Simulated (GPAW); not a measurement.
# Eigenchannels: Sn chain with one Ge atom in line

The transmission of a Sn chain with one Ge atom in line is taken apart here into eigenchannels, independent ways through the junction (PBE in GPAW, DZP basis). They are numbered by size at each energy, so that one number can stand for different waves at different energies. The atoms stand where they were built, without relaxation. Spin–orbit coupling is left out. Both spins are treated alike.

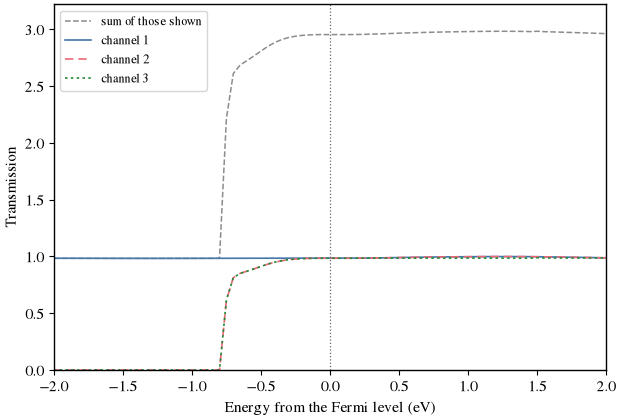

At the Fermi level channel 1, channel 2 and channel 3 pass 0.99, 0.98 and 0.98 of an electron wave for each spin. In this window channel 2 passes more than a tenth only from −0.75 eV on. The leads are straight, evenly spaced chains, which a free chain of such atoms needn't be.

Values given without a source come from calculations.

Cost of the run (GPAW, transmission, PBE, LCAO, Sn10Ge, 11 atoms, k-mesh 1×1×3, basis dzp, transverse mesh 1×1): 84 s of wall time on 1 thread of AMD EPYC 7R43 (Zen 3), shared host.
